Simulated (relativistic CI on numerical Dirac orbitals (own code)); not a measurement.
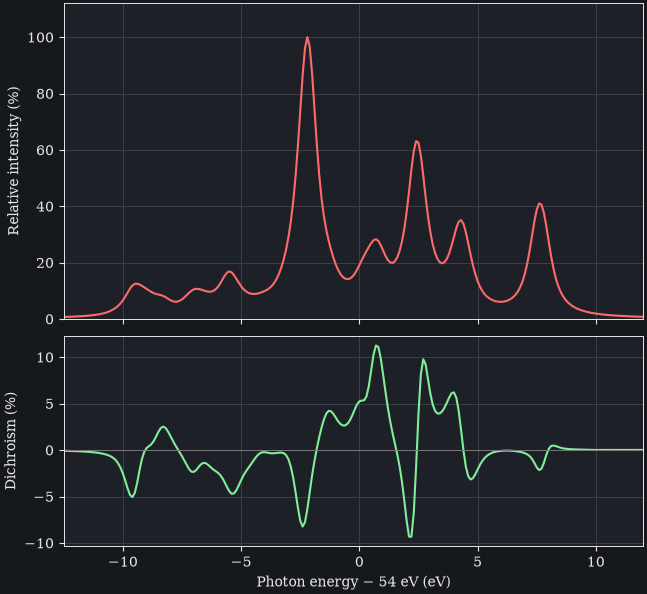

M₂,₃ X-ray absorption of Cr³⁺, [Ar] 3d³, in a field of Oh symmetry with 10Dq = 24,850 cm⁻¹. Multiplet model: relativistic Dirac–Coulomb–Breit theory, one configuration a step, Slater integrals scaled by 0.7, 300 K, Voigt broadening (Lorentzian 0.8 eV, Gaussian 0.3 eV full widths), computed with a radial Dirac CI code. Dichroism is for the ground state at zero temperature, magnetised by an exchange field of 10 meV on Sz.

What does the spectrum show?

The main maxima lie at 44.6 eV (13), 47.1 eV (11), 48.5 eV (17), 51.8 eV (100), 54.7 eV (28), 56.4 eV (63), 58.3 eV (35) and 61.6 eV (41), heights in % of the largest; the centroid is at 54.2 eV. The ground state has S = 1.50. The circular dichroism (Δm = −1 less Δm = +1) is largest at 54.7 eV, 11 % of the isotropic maximum. The magnetised ground state has ⟨Lz⟩ = 0.04 and ⟨Sz⟩ = −1.50.

Limits of the model: free-ion energies, so absolute edge positions are off by a few eV from solids; core and valence shell share one n, so the strongest features autoionise and are far broader and can lie several eV off in experiment.
